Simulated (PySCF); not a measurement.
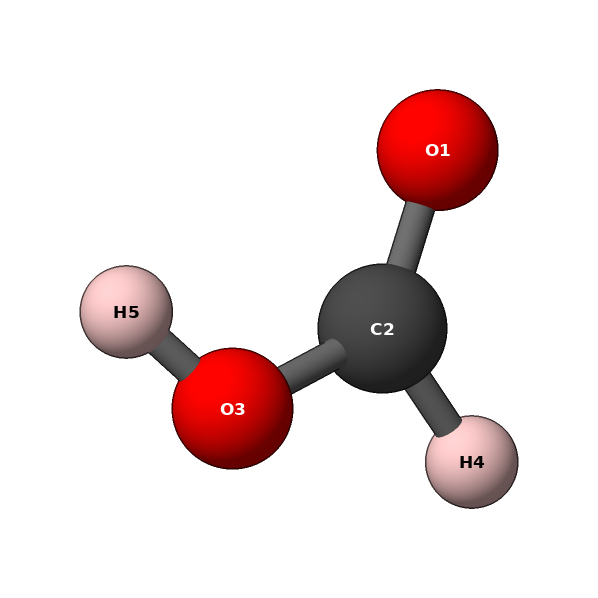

Geometry: a frame of a GFN2-xTB molecular-dynamics simulation, not a minimum. Level of theory: GIAO PBE0/pcSseg-1 NMR shielding, non-relativistic, gas phase (PySCF 2.14.0). Principal shieldings σ11 ≤ σ22 ≤ σ33, span Ω = σ33 − σ11, skew κ = 3(σiso − σ22)/Ω.

Give the shielding tensors of the C atoms.

```tsv
atom	σ11	σ22	σ33	σiso	Ω	κ
C2	−90.1	68.9	81.7	20.2	171.8	−0.85
```

Shieldings and span in ppm.

The PBE0/pcSseg-1 NMR shielding run behind this (5 atoms in its input) took 1.2 s (wall time) on one thread of Intel Xeon Platinum 8488C, with a peak memory of 0.3 GiB. The host was shared, so the time is rough.
